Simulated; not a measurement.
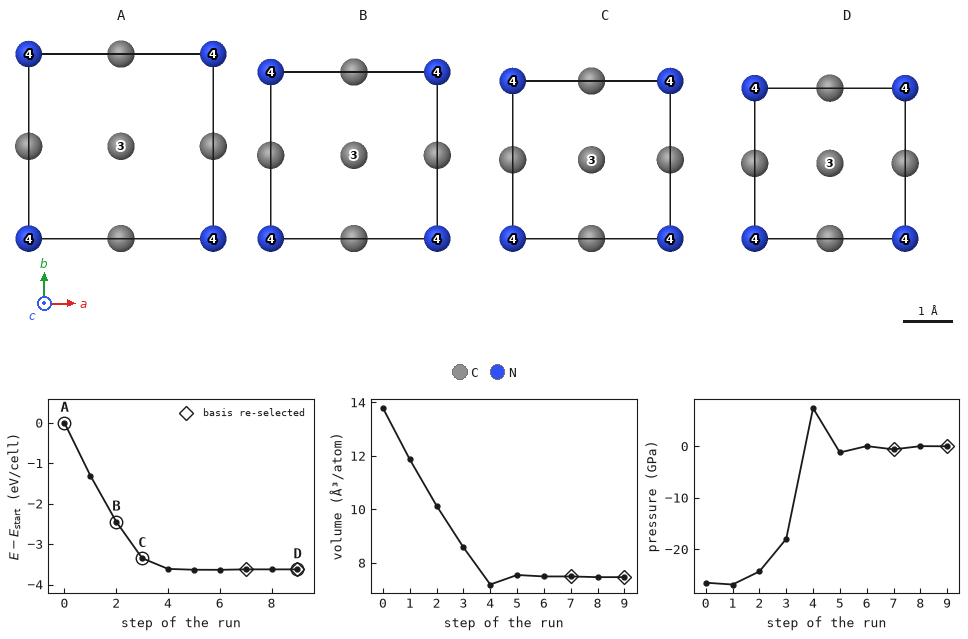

Frames of a relaxation of a crystal of C3N (a generated structure, set up in Pm-3m) (coarse preliminary run), marked on the history of the run. A ball-and-stick model of the cell of the calculation, seen along the c axis.

Theory: DFT PBE, scalar-relativistic, plane waves, PAW. (plane-wave cutoff 420 eV; k-point mesh 4 × 4 × 4; occupations gaussian; smearing width 0.1 eV; collinear spin; cell and atoms relaxed; force threshold 0.04 eV/Å; at most 70 steps)

**What happens along the run?**

The atoms keep their places relative to the cell (all moves are under 0.005 Å). The volume changes by −45.8 %, with a = b = c 3.806 → 3.103 Å (−18.5 %). The space group stays Pm-3m (No. 221). Over 7 accepted moves (9 points after the start) the energy falls by 3.625 eV per cell of the calculation. All forces vanish by symmetry, so only the cell relaxes. Pressure: −26.48 GPa at the start and 0.01 GPa at the end. The SCF was repeated twice at an unchanged geometry on a basis and grid sized afresh for the cell, which shifted the energy by 11.6 meV per cell of the calculation at most. The program noted that the starting moments weren't kept. Cost: 17 s on 1 thread of Arm Neoverse V1 (shared host), peak memory 0.28 GiB. Energy changes below include the shifts from bases selected anew. From step 0 to 2: volume −26.5 %, energy −2.445 eV per cell of the calculation. From step 2 to 3: volume −15.3 %, energy −0.904 eV per cell of the calculation. From step 3 to 9: volume −13.0 %, energy −0.277 eV per cell of the calculation.

| step | E − E(0), meV/atom | pressure, GPa | volume, Å³/atom | note |
| --- | --- | --- | --- | --- |
| 0 | 0.00 | -26.48 | 13.787 |  |
| 1 | -326.24 | -26.83 | 11.867 |  |
| 2 | -611.19 | -24.30 | 10.135 |  |
| 3 | -837.14 | -17.98 | 8.579 |  |
| 4 | -903.35 | 7.41 | 7.192 |  |
| 5 | -908.69 | -1.20 | 7.548 |  |
| 6 | -909.10 | 0.04 | 7.494 |  |
| 7 | -906.20 | -0.60 | 7.494 | same geometry, new basis |
| 8 | -906.36 | 0.03 | 7.468 |  |
| 9 | -906.36 | 0.01 | 7.468 | same geometry, new basis |

Limits of the set-up: the k-point mesh may be coarse for a cell with partly filled bands; without a dispersion correction the spacing of layers or molecules that only dispersion holds together is unreliable.
